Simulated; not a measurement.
Geometry relaxation, with input and output: AlCl2F2

The run: geometry relaxation of AlCl2F2, multiplicity 2. Method and program: UKS PBE0-D4/6-31G*.

The input holds or restrains some coordinates. It belongs to a series of runs on one base structure; here: pulled along the bonds that form and break, towards end A. Figures and captions count atoms from 1; the log counts them from 0 in places.

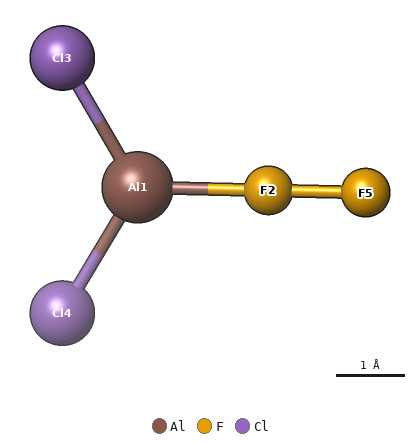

Figure 1. The starting structure (ball-and-stick view, seen at a tilt; atoms are numbered from 1 in the order of the input). Sticks mark near contacts. Bond lengths as drawn: Al–Cl 2.23 Å, Al–F 1.94 Å and F–F 1.44 Å.

## Input file
```yaml
crystal:
  periodic: [false, false, false]
  atoms:
    - { symbol: Al, position_ang: [0.0, 0.0, 0.0] }
    - { symbol: F, position_ang: [0.0, 0.0, 1.94] }
    - { symbol: Cl, position_ang: [1.9312, 0.0, -1.115] }
    - { symbol: Cl, position_ang: [-1.9312, 0.0, -1.115] }
    - { symbol: F, position_ang: [0.0, 0.0, 3.38] }
magnetization:
  spin_polarized: true
  initial_magnetization: 1
basis:
  gaussian: { orbitals: "6-31G*" }
hamiltonian:
  xc: pbe0
  dispersion: d4
relax:
  f_tol: 0.15
  max_steps: 25
  restrain:
    - { distance: [1, 4], at: 2.34, k: 30.0 }
    - { distance: [0, 1], at: 1.69, k: 30.0 }
output:
  orbitals: {}
```

Launch command:
```bash
dft run input.yaml --threads 2 --pin off --max-ram 3072MiB --backend cpu --events-out ev --progress --plain --runs-dir out
```

## The program's output
```
The last accepted step is kept in [file] (removed where the run ends without a failure and the disk answers)
Engine: dft, aarch64-unknown-linux-gnu
Functional definition: PBE0
  parameter a = 0.25
  parameter kappa = 0.804
  parameter beta = 0.06672455060314922
  exchange = (1 - a)*pbe_x(kappa = kappa, mu = beta*pi^2/3) + a*exact_x
  correlation = pbe_c(beta = beta)
818 factors; integrals over basis functions are off by at most 3.0e-4 eV
mean field evaluation 1: about -37054.6645 eV, gradient 2.2e1 eV
mean field evaluation 2: about -37050.4634 eV, gradient 3.9e1 eV
mean field evaluation 4: about -37056.9894 eV, gradient 1.8e0 eV
mean field evaluation 8: about -37057.0273 eV, gradient 2.5e-1 eV
mean field evaluation 16: about -37057.0276 eV, gradient 8.0e-5 eV
mean field -37057.02756727 eV, -1361.8206449419 hartree, gradient 8.0e-5 eV, S^2 0.757922; 0 other end points of the search recorded, 0 dependent functions left out
the calculation of the forces begins
reference -37057.02759606 eV, -1361.8206459996 hartree; 33, 32 occupied and 54, 55 virtual orbitals, 818 factors
relax step   1: F+E_penalty+E_count = -37057.12661107 eV  Δ(F+E_penalty+E_count) = +0.000e0 eV  max|allowed force component| = 1.251e1 eV/Å  E_restraint = 13.08750000 eV  max|allowed force component, restraints' pulls added| = 4.701e1 eV/Å  Δτ_max = 0.0000 Å  (32 SCF iters, accepted)
  distance F 1 - F 4 = 1.4400 Å
  distance Al 0 - F 1 = 1.9400 Å
these checks for a lower state are left out or cut short: starts, cluster_reference, orbital_swaps, neighbouring_geometries, increment
818 factors; integrals over basis functions are off by at most 3.2e-4 eV
mean field -37059.84105784 eV, -1361.9240388132 hartree, gradient 1.7e-5 eV, S^2 0.751566; 0 other end points of the search recorded, 0 dependent functions left out
the calculation of the forces begins
reference -37059.84108709 eV, -1361.9240398879 hartree; 33, 32 occupied and 54, 55 virtual orbitals, 818 factors
relax step   2: F+E_penalty+E_count = -37059.94121682 eV  Δ(F+E_penalty+E_count) = -2.815e0 eV  max|allowed force component| = 4.843e0 eV/Å  E_restraint = 4.21525305 eV  max|allowed force component, restraints' pulls added| = 2.299e1 eV/Å  Δτ_max = 0.1957 Å  (42 SCF iters, accepted)
  distance F 1 - F 4 = 1.8161 Å
  distance Al 0 - F 1 = 1.7710 Å
these checks for a lower state are left out or cut short: starts, cluster_reference, orbital_swaps, neighbouring_geometries, increment
818 factors; integrals over basis functions are off by at most 5.1e-4 eV
mean field evaluation 32: about -37060.5230 eV, gradient 9.8e-5 eV
mean field -37060.52303555 eV, -1361.9491010318 hartree, gradient 7.6e-6 eV, S^2 0.751225; 0 other end points of the search recorded, 0 dependent functions left out
the calculation of the forces begins
reference -37060.52306485 eV, -1361.9491021086 hartree; 33, 32 occupied and 54, 55 virtual orbitals, 818 factors
relax step   3: F+E_penalty+E_count = -37060.62463448 eV  Δ(F+E_penalty+E_count) = -6.834e-1 eV  max|allowed force component| = 1.408e0 eV/Å  E_restraint = 0.40783548 eV  max|allowed force component, restraints' pulls added| = 4.615e0 eV/Å  Δτ_max = 0.1948 Å  (56 SCF iters, accepted)
  distance F 1 - F 4 = 2.1935 Å
  distance Al 0 - F 1 = 1.6143 Å
these checks for a lower state are left out or cut short: starts, cluster_reference, orbital_swaps, neighbouring_geometries, increment
818 factors; integrals over basis functions are off by at most 4.1e-4 eV
mean field -37060.53813079 eV, -1361.9496557716 hartree, gradient 4.2e-6 eV, S^2 0.751178; 0 other end points of the search recorded, 0 dependent functions left out
the calculation of the forces begins
reference -37060.53816021 eV, -1361.9496568527 hartree; 33, 32 occupied and 54, 55 virtual orbitals, 818 factors
relax step   4: F+E_penalty+E_count = -37060.63886144 eV  Δ(F+E_penalty+E_count) = -1.423e-2 eV  max|allowed force component| = 1.513e0 eV/Å  E_restraint = 0.00254027 eV  max|allowed force component, restraints' pulls added| = 1.133e0 eV/Å  Δτ_max = 0.1283 Å  (54 SCF iters, accepted)
  distance F 1 - F 4 = 2.3430 Å
  distance Al 0 - F 1 = 1.6773 Å
these checks for a lower state are left out or cut short: starts, cluster_reference, orbital_swaps, neighbouring_geometries, increment
818 factors; integrals over basis functions are off by at most 4.3e-4 eV
mean field -37060.56419962 eV, -1361.9506137833 hartree, gradient 1.4e-6 eV, S^2 0.751175; 0 other end points of the search recorded, 0 dependent functions left out
the calculation of the forces begins
reference -37060.56422885 eV, -1361.9506148575 hartree; 33, 32 occupied and 54, 55 virtual orbitals, 818 factors
relax step   5: F+E_penalty+E_count = -37060.66475474 eV  Δ(F+E_penalty+E_count) = -2.589e-2 eV  max|allowed force component| = 7.591e-1 eV/Å  E_restraint = 0.00810548 eV  max|allowed force component, restraints' pulls added| = 6.761e-2 eV/Å  Δτ_max = 0.0377 Å  (54 SCF iters, accepted)
  distance F 1 - F 4 = 2.3403 Å
  distance Al 0 - F 1 = 1.6668 Å
818 factors; integrals over basis functions are off by at most 4.3e-4 eV
mean field evaluation 64: about -37047.1805 eV, gradient 4.2e1 eV
mean field evaluation 96: about -37060.4428 eV, gradient 3.4e0 eV
```

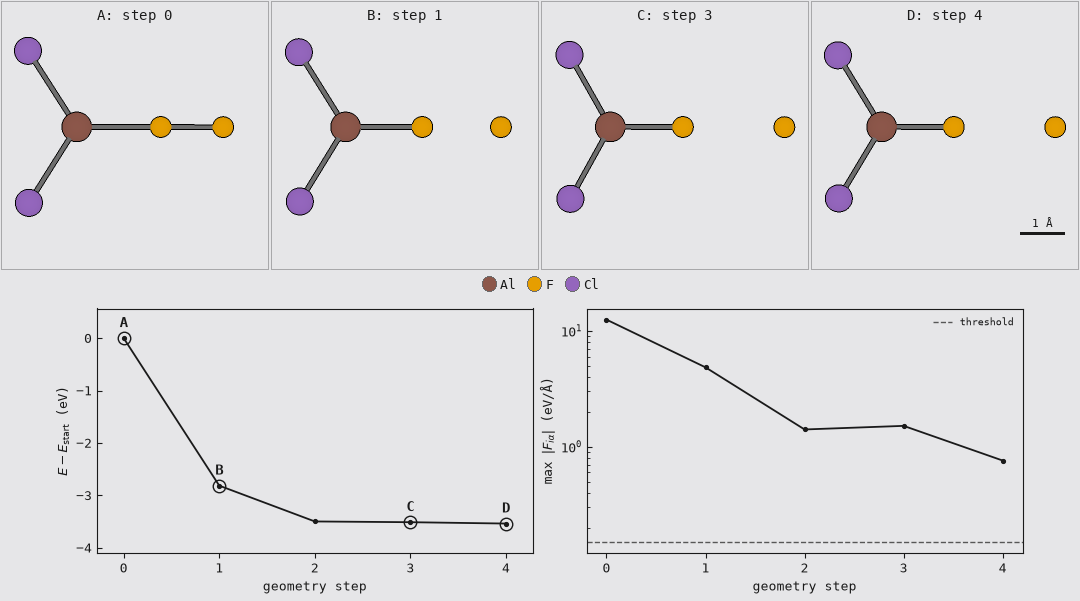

Figure 2. Frames of the restrained relaxation (ball-and-stick view, seen at a tilt) above the curves, on which the letters mark them (the first geometry is step 0 here and step 1 in the log).

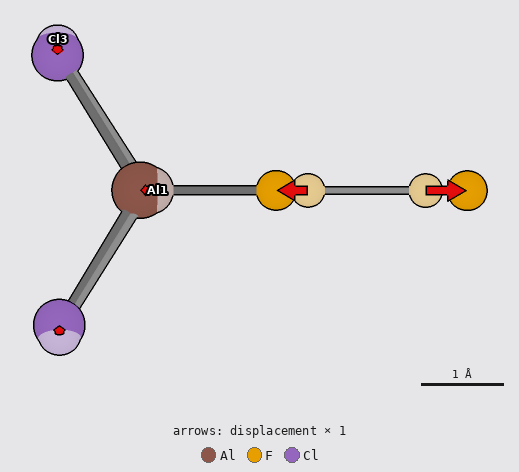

Figure 3. Start (faint) and end (solid) with the displacements as red arrows, at true length (ball-and-stick view, seen at a tilt). The two geometries are laid on each other by the best rigid fit. After 4 geometry steps the energy has fallen by 3.538 eV. The largest force component goes from 13 to 0.76 eV/Å. The atom that moves furthest after the best rigid fit is F5 (0.51 Å). By element the largest moves are F 0.51 Å, Al 0.12 Å, Cl 0.11 Å. Among the contacts that change: F2–F5 1.440 → 2.340 Å, Al1–F2 1.940 → 1.667 Å, Al1–Cl3 2.230 → 2.074 Å. Among the angles that change: Cl3–Al1–Cl4 120.0° → 122.4°. (Atoms are counted from 1 in the order of the input.)

```
mean field -37060.56419962 eV, -1361.9506137833 hartree, gradient 1.4e-6 eV, S^2 0.751175; 5 other end points of the search recorded, 0 dependent functions left out
the calculation of the forces begins
reference -37060.56422885 eV, -1361.9506148575 hartree; 33, 32 occupied and 54, 55 virtual orbitals, 818 factors
Total energy: -37060.66478397 eV, -1361.9543101902 hartree
Atom 0 at    -0.000000     0.000000    -0.116854 Å, force    -0.000000     0.000000     0.719925 eV/Å
Atom 1 at    -0.000000    -0.000000     1.549902 Å, force     0.000000    -0.000000    -0.759127 eV/Å
Atom 2 at     1.817562     0.000000    -1.116612 Å, force    -0.067612    -0.000000     0.003310 eV/Å
Atom 3 at    -1.817562     0.000000    -1.116612 Å, force     0.067612    -0.000000     0.003310 eV/Å
Atom 4 at     0.000000     0.000000     3.890176 Å, force    -0.000000    -0.000000     0.032582 eV/Å
Dipole moment:     0.000000     0.000000    -0.122490 e Å
```

## Trajectory as extended XYZ (Å, eV, eV/Å), 5 frames, from step=1 to step=5
```
5
Properties=species:S:1:pos:R:3:forces:R:3 step=1 energy=-37057.12661
Al    0.0000    0.0000    0.0000    0.0000   0.0000   0.2313
F     0.0000    0.0000    1.9400    0.0000   0.0000 -12.5117
Cl    1.9312    0.0000   -1.1150   -1.7495   0.0000   1.0675
Cl   -1.9312    0.0000   -1.1150    1.7495   0.0000   1.0675
F     0.0000    0.0000    3.3800    0.0000   0.0000  10.1453
5
Properties=species:S:1:pos:R:3:forces:R:3 step=2 energy=-37059.94122
Al    0.0000    0.0000   -0.0267    0.0000   0.0000   1.0718
F     0.0000    0.0000    1.7443    0.0000   0.0000  -4.8431
Cl    1.8959    0.0000   -1.0940   -1.4502   0.0000   0.8456
Cl   -1.8959    0.0000   -1.0940    1.4502   0.0000   0.8456
F     0.0000    0.0000    3.5604    0.0000   0.0000   2.0801
5
Properties=species:S:1:pos:R:3:forces:R:3 step=3 energy=-37060.62463
Al    0.0000    0.0000   -0.0648    0.0000   0.0000  -1.4084
F     0.0000    0.0000    1.5495    0.0000   0.0000   0.7812
Cl    1.8474    0.0000   -1.0689   -0.5044   0.0000   0.2037
Cl   -1.8474    0.0000   -1.0689    0.5044   0.0000   0.2037
F     0.0000    0.0000    3.7430    0.0000   0.0000   0.2197
5
Properties=species:S:1:pos:R:3:forces:R:3 step=4 energy=-37060.63886
Al    0.0000    0.0000   -0.1490    0.0000   0.0000   1.5131
F     0.0000    0.0000    1.5283    0.0000   0.0000  -0.9733
Cl    1.8279    0.0000   -1.0803    0.2729   0.0000  -0.2806
Cl   -1.8279    0.0000   -1.0803   -0.2729   0.0000  -0.2806
F     0.0000    0.0000    3.8713    0.0000   0.0000   0.0214
5
Properties=species:S:1:pos:R:3:forces:R:3 step=5 energy=-37060.66475
Al    0.0000    0.0000   -0.1169    0.0000   0.0000   0.7199
F     0.0000    0.0000    1.5499    0.0000   0.0000  -0.7591
Cl    1.8176    0.0000   -1.1166   -0.0676   0.0000   0.0033
Cl   -1.8176    0.0000   -1.1166    0.0676   0.0000   0.0033
F     0.0000    0.0000    3.8902    0.0000   0.0000   0.0326
```

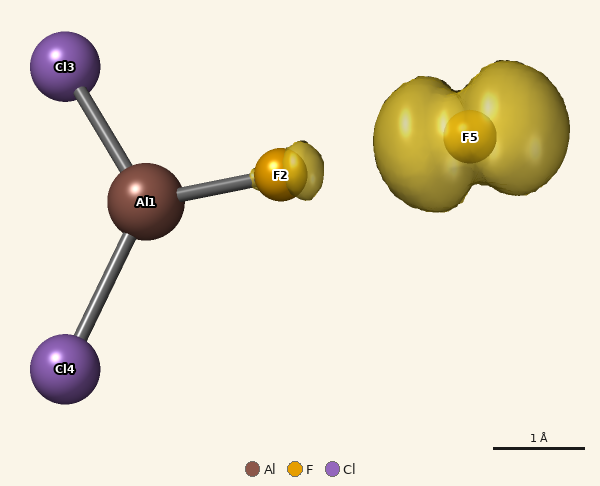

Figure 4. Isosurface of the spin density (α minus β) at +0.04 e/Å³ (yellow), seen at a tilt. The unpaired spin (1 electron) lies mostly on F5 (about 1.0), in electrons by Hirshfeld's partition.

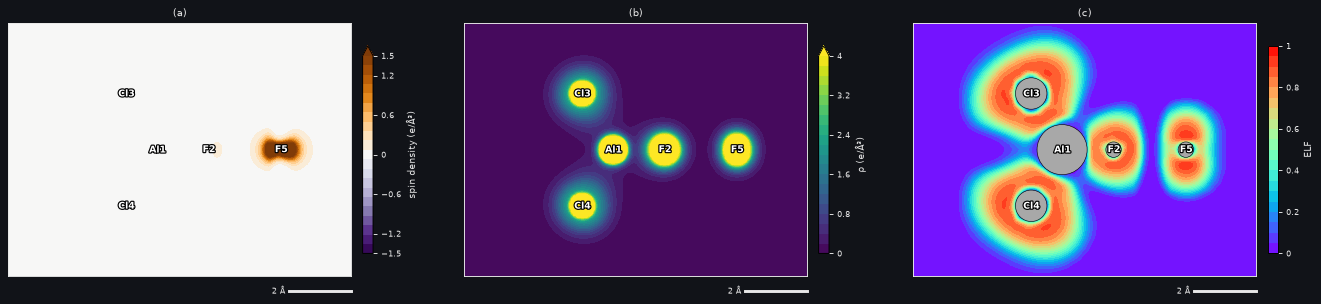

Figure 5. (a) spin density; (b) electron density; (c) electron localisation function on the molecular plane. Grey discs, where drawn, cover atomic cores. Atoms in the plane: Al, F and Cl. F2···F5 (2.34 Å): ρ is about 0.13 e/Å³ halfway; the ELF is only about 0.05 between them. The unpaired spin (1 electron) lies mostly on F5 (about 1.0), in electrons by Hirshfeld's partition.

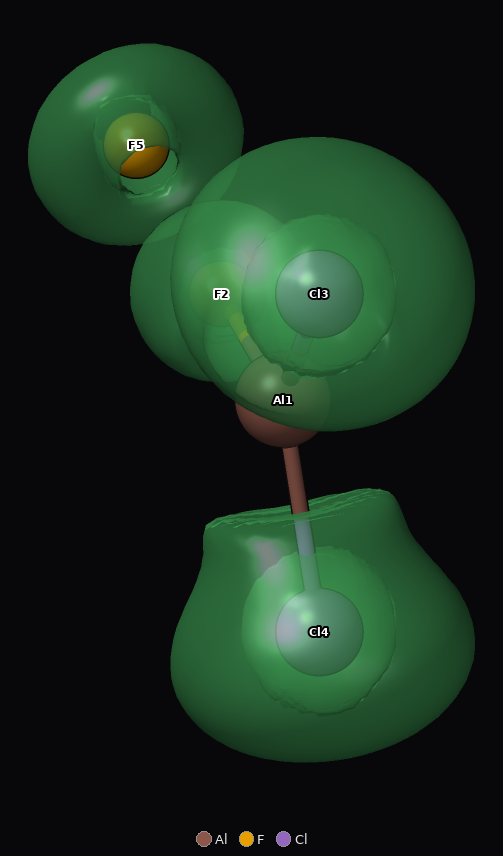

Figure 6. Isosurface of the ELF at 0.75 (green), seen at an oblique angle. Core shells and regions of very low density are left out. Profiles from the grid: F2···F5 (2.34 Å): the ELF is only about 0.05 between them. Al–F (1.67 Å): the ELF peaks at about 0.85 in the valence shell of F, 0.6 Å from its nucleus, and is about 0.30 at the midpoint.

## Summary

```tsv
quantity	value
outcome	converged under the restraints of the input
total energy	−37060.6648 eV
mean-field energy	−37060.5642 eV
⟨S²⟩	0.751
largest force (length of the vector) at the end, held atoms and coordinates included	0.759 eV/Å
hardware	2 threads of Arm Neoverse V1, 24 GiB of memory available, shared host
wall time	31 s (CPU time 60 s)
peak memory	0.28 GiB
```
